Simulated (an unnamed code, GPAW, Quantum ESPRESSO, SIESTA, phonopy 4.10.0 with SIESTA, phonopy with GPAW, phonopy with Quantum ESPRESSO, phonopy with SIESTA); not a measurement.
# BaSi3 (Fm-3m): frozen phonons in the unit cell, part 3 of 3

Is this structure of BaSi3 (Fm-3m) stable at the zone centre, and do the programs agree?

Quantum ESPRESSO 7.5; DFT PBE, plane waves, GBRV ultrasoft pseudopotentials (first level; the others are named where they enter).

So far, highest optical zone-centre mode (no LO-TO term) (cm⁻¹): step 5 (from forces to phonons, Quantum ESPRESSO PBE (own cell)) 200; step 7 (force constants by phonopy, GPAW PBE) 202; step 10 (from forces to phonons, SIESTA PBE TZP) 247.

The structure was built from a prototype and need not be the compound's stable phase.

## (13) Force constants by phonopy, SIESTA PBE SZP

Level of this step: DFT PBE, numerical atomic orbitals (SZP), PseudoDojo norm-conserving pseudopotentials converted to PSML (phonopy 4.10.0 with SIESTA).

The input, phonons.py:

```python
import numpy as np
import phonopy

ph = phonopy.load('phonopy_disp.yaml', produce_fc=False, is_nac=False)
f = np.load('forces.npy')
ph.forces = f - f.mean(axis=1, keepdims=True)
ph.produce_force_constants()
ph.symmetrize_force_constants()
ph.run_qpoints([[0, 0, 0]])
print('THz', np.round(ph.qpoints.frequencies[0], 3))
ph.set_irreps([0, 0, 0], degeneracy_tolerance=0.05)
ph.show_irreps()
```

The run is started by

```
> python phonons.py
```

The program printed:

```text
THz [-0.    -0.     0.     3.855  3.855  3.855  5.76   5.76   5.76   7.696
  7.696  7.696]

-------------------------------
  Irreducible representations
-------------------------------
q-point: [0. 0. 0.]
Point group: m-3m
Point group at q-point: m-3m

Original rotation matrices:

     1         2         3         4         5         6
 --------  --------  --------  --------  --------  --------
  1  0  0  -1  0  0   1  1  1  -1 -1 -1   0  1  0   0 -1  0
  0  1  0   0 -1  0   0  0 -1   0  0  1   1  0  0  -1  0  0
  0  0  1   0  0 -1  -1  0  0   1  0  0  -1 -1 -1   1  1  1

     7         8         9        10        11        12
 --------  --------  --------  --------  --------  --------
[...]
13        14        15        16        17        18
 --------  --------  --------  --------  --------  --------
[...]
37        38        39        40        41        42
[...]
43        44        45        46        47        48
[...]
Transformation matrix:

-0.500  0.000 -0.500
 0.000  0.500  0.500
 0.500  0.500  0.000
[...]
C4^2       sgh       C2        sgd       C3        S6
[...]
C2        sgd       C3        S6        C4        S4
[...]
C3        S6        C2        sgd       C3        S6
[...]
C4        S4        C3        S6        C4        S4
[...]
C3        S6        C2        sgd       C3        S6
 --------  --------  --------  --------  --------  --------
[...]
C2        sgd       C3        S6        C4        S4
 --------  --------  --------  --------  --------  --------
[...]
0  0 -1   0  0  1   0  0 -1   0  0  1   0  0 -1   0  0  1
  0 -1  0   0  1  0  -1  0  0   1  0  0   0  1  0   0 -1  0

Character table:

  1 (  -0.000): T1u
    ( 3,   0.0) ( 3, 180.0) ( 1,   0.0) ( 1, 180.0) ( 1, 180.0) ( 1,   0.0)
    ( 1,   0.0) ( 1, 180.0) ( 1, 180.0) ( 1,   0.0) ( 1, 180.0) ( 1,   0.0)
    ( 1, 180.0) ( 1,   0.0) ( 1, 180.0) ( 1,   0.0) ( 0,   0.0) ( 0,   0.0)
[...]
4 (   3.855): T1u
[...]
7 (   5.760): T2g
[...]
10 (   7.696): T1u
[...]
( 0,   0.0) ( 0,   0.0) ( 1, 180.0) ( 1,   0.0) ( 0,   0.0) ( 0,   0.0)
    ( 1, 180.0) ( 1,   0.0) ( 0,   0.0) ( 0,   0.0) ( 1,   0.0) ( 1, 180.0)
```

Numbers from this step:

* highest optical zone-centre mode (no LO-TO term): 256.7 cm⁻¹
* lowest optical zone-centre mode: 128.6 cm⁻¹

No LO-TO term; unit eigenvectors of the mass-weighted matrix. Modes at Γ, with each element's share of the kinetic energy:

| mode | frequency (cm⁻¹) | symmetry | Ba % | Si % |
| --- | --- | --- | --- | --- |
| 1 | 0.0 | T1u | 62 | 38 |
| 2 | 0.0 | T1u | 62 | 38 |
| 3 | 0.0 | T1u | 62 | 38 |
| 4 | 128.6 | T1u | 6 | 94 |
| 5 | 128.6 | T1u | 6 | 94 |
| 6 | 128.6 | T1u | 6 | 94 |
| 7 | 192.1 | T2g | 0 | 100 |
| 8 | 192.1 | T2g | 0 | 100 |
| 9 | 192.1 | T2g | 0 | 100 |
| 10 | 256.7 | T1u | 32 | 68 |
| 11 | 256.7 | T1u | 32 | 68 |
| 12 | 256.7 | T1u | 32 | 68 |

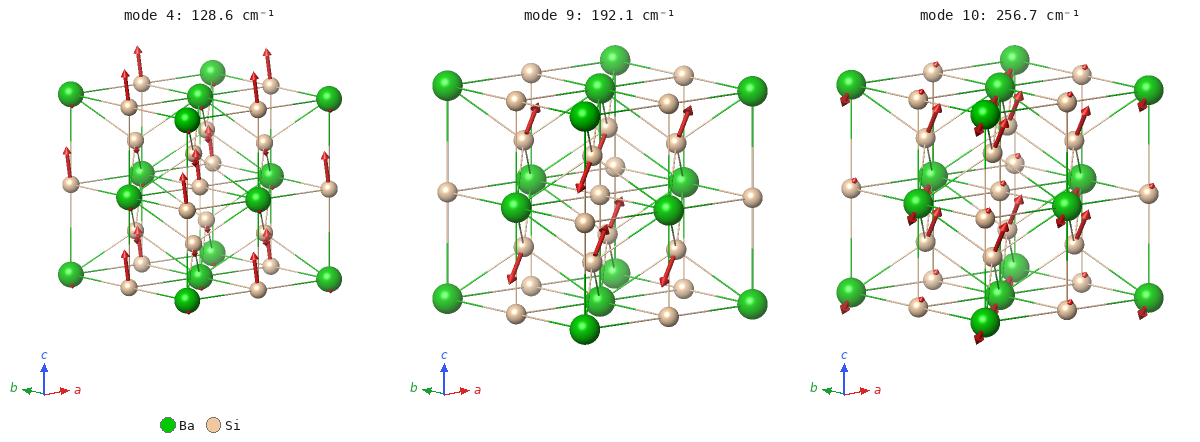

Displacement patterns of modes 4, 9 and 10 at Γ; arrows are exaggerated. Some periodic images of atoms are drawn too.

The highest optical mode goes from 200 cm⁻¹ in the first level to 257 cm⁻¹ in the same cell.

## (14) The two compared: Quantum ESPRESSO PBE GBRV ultrasoft 40 (own cell) and SIESTA PBE SZP

The SIESTA run has an energy shift of 0.002 Ry.

Numbers from this step:

- root-mean-square difference: 58.11 cm⁻¹
- largest difference: 63.04 cm⁻¹

Optical modes, paired by symmetry label. Frequencies side by side, by row:

```
q (reciprocal lattice)  mode  Quantum ESPRESSO PBE GBRV ultrasoft 40 (own cell) (cm⁻¹)  SIESTA PBE SZP (cm⁻¹)
                 0 0 0     4                                                     74.22                  128.6
                 0 0 0     5                                                     74.22                  128.6
                 0 0 0     6                                                     74.22                  128.6
                 0 0 0     7                                                     129.1                  192.1
                 0 0 0     8                                                     129.1                  192.1
                 0 0 0     9                                                     129.1                  192.1
                 0 0 0    10                                                     200.1                  256.7
                 0 0 0    11                                                     200.1                  256.7
                 0 0 0    12                                                     200.1                  256.7
```

The largest difference on the solved modes is 63.0 cm⁻¹, 31 % of the first level's highest frequency, on a mode that goes from 129 to 192 cm⁻¹. With one functional a miss of this size is no scatter between programs: it points to the atomic-orbital basis or the pseudopotentials of the second run.

## (15) The ladder

Results are set side by side.

Optical modes at the zone centre, no LO-TO term. Levels:

```csv
level,volume (Å³/atom),highest (cm⁻¹),median (cm⁻¹),lowest optical (cm⁻¹),imaginary modes
Quantum ESPRESSO PBE GBRV ultrasoft 40 (own cell),22.94,200.1,129.1,74.2,0
GPAW PBE 600,22.94,202.5,129,74.7,0
SIESTA PBE TZP,22.94,247.2,178.5,163.1,0
SIESTA PBE SZP,22.94,256.7,192.1,128.6,0
```

The highest mode spans 200.1 to 256.7 cm⁻¹ over the rows.

## (16) Results

```
space group after relaxation                                                       : Fm-3m
highest and lowest optical mode, Quantum ESPRESSO PBE GBRV ultrasoft 40 (own cell) : 200 and 74 cm⁻¹
highest and lowest optical mode, GPAW PBE 600                                      : 202 and 75 cm⁻¹
highest and lowest optical mode, SIESTA PBE TZP                                    : 247 and 163 cm⁻¹
highest and lowest optical mode, SIESTA PBE SZP                                    : 257 and 129 cm⁻¹
highest optical zone-centre mode (no LO-TO term) (first level)                     : 200.1 cm⁻¹
```

In words: With Quantum ESPRESSO PBE the optical modes of BaSi3 at the zone centre run from 74 to 200 cm⁻¹, so it is stable at Γ. In the first level's cell, GPAW PBE 600 misses Quantum ESPRESSO PBE GBRV ultrasoft 40 by 0.68 %, and SIESTA PBE TZP, the farthest, misses it by 32 % of its highest frequency (root mean square). Of the further levels SIESTA PBE TZP and SIESTA PBE SZP stand closest, 11 % apart by the same measure, nearer to each other than either is to the first. Where modes are paired by rank, a crossing of modes can hide larger changes than these shares show. No row of the table has an imaginary mode at the zone centre; other wavevectors were not solved. These are harmonic frequencies at zero temperature: anharmonic shifts and linewidths and thermal expansion are left out. Spin-orbit coupling is left out, which can matter for the heavy elements here. In a metal the frequencies hang on the k mesh and the smearing, most of all near Kohn anomalies. The structure is a hypothetical one, built on a prototype. The electrons are smeared by 0.1 eV in the forces, which acts like an electron temperature; in a metal or semimetal, modes can move by several per cent with it and with the k mesh.

Wall times in the study that this comes from, which may hold more runs than are used here (PBE, BaSi3, 4 atoms), on shared hosts:

| program | run | k-mesh | cutoff | basis | supercell | hardware | wall time |
| --- | --- | --- | --- | --- | --- | --- | --- |
| unnamed code | SCF | 4×4×4 | 420 eV | – | – | 4 threads of Arm Neoverse V2 | 0.36 s |

[Host names and launcher messages were left out of these logs when they were recorded.]

[Logs are printed without paths, hosts, clocks, repeated set-up lines and the standing remarks that a program may print on its own settings, such as how far it seeks lower states.]

[Hosts, paths, dates, database ids (printed as entryN), source tags and the programs' standing remarks are cut or masked in the printed files.]
